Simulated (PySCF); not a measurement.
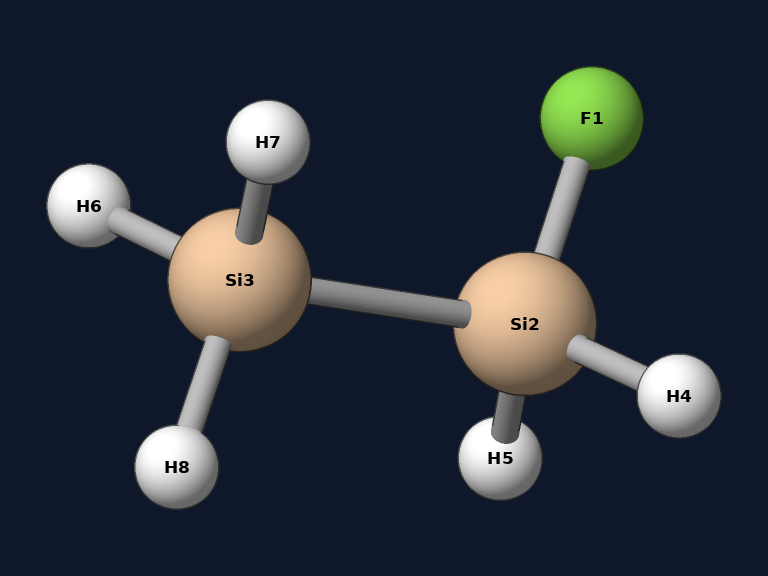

The questions are on isotropic NMR shieldings of the H atoms. The geometry was computed by an optimisation with PBE0-D3(BJ)/def2-SVP. No frequency run is at hand to confirm it as a minimum. Properties computed with GIAO PBE0/aug-cc-pVDZ NMR shielding, non-relativistic, gas phase (PySCF 2.14.0).

List the isotropic NMR shieldings of the H atoms.

```
atom  σ (ppm)
  H4    25.50
  H5    25.50
  H6    27.58
  H7    27.58
  H8    27.89
```

Time and hardware: the PBE0/aug-cc-pVDZ NMR shielding run behind this (8 atoms in its input) took 5.7 s of wall time on one thread (processor not recorded).
